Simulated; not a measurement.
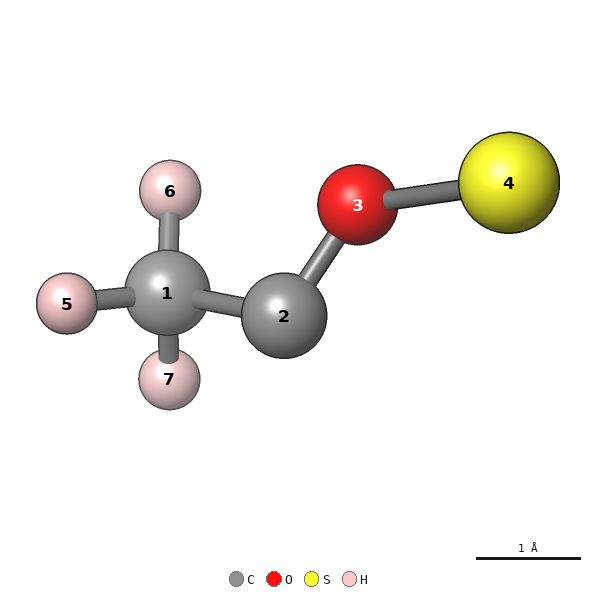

Orthographic view. Depth is shown by fading: the farther an atom, the more it takes the colour of the background. The species has charge −1 and is a spin singlet. Computed geometry: PBE-D4/def2-SVPD optimisation. No frequency run is at hand to confirm it as a minimum.

Write a Z-matrix (Å, degrees) in the order of the atom numbers, with these reference atoms: 2 to 1; 3 to 2, 1; 4 to 3, 2, 1; 5 to 1, 2, 3; 6 to 1, 5, 2; 7 to 1, 5, 6.

```
C  
C    1   1.528
O    2   1.284   1   106.9
S    3   1.821   2   123.0   1   179.4
H    1   1.112   2   107.9   3  -120.8
H    1   1.118   5   109.6   2  -126.1
H    1   1.111   5   105.5   6  -118.3
```

Run time: a run of the calculation behind this (7 atoms in its input) took 17 s on 2 threads of Intel Xeon Platinum 8259CL. The host was shared with other jobs. The program was a development build.
